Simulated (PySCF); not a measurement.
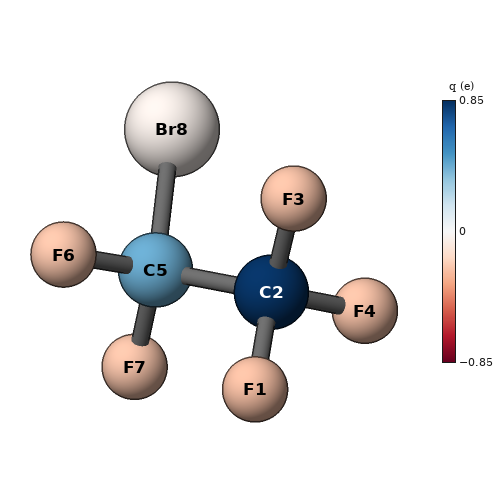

Atoms are coloured by their Mulliken charges. The computed structure is the end point of a PBE0-D3(BJ)/def2-SVP optimisation. No frequency run is at hand to confirm it as a minimum. Properties computed with PBE0/pcSseg-1 in acetonitrile (IEF-PCM) (PySCF 2.14.0).

Question: Which atom carries the highest charge (most positive or least negative)?

Answer: C2 (0.83 e).

Question: And the lowest?

Answer: F1 (−0.25 e).

List the Mulliken charges.

```
atom  value (e)
  F1      −0.25
  C2       0.83
  F3      −0.24
  F4      −0.24
  C5       0.42
  F6      −0.24
  F7      −0.24
 Br8      −0.04
```

Mulliken values depend strongly on the basis set and can even reverse the polarity of a bond.

The PBE0/pcSseg-1 NMR shielding run behind this (8 atoms in its input) took 39 s of wall time on one thread (processor not recorded).
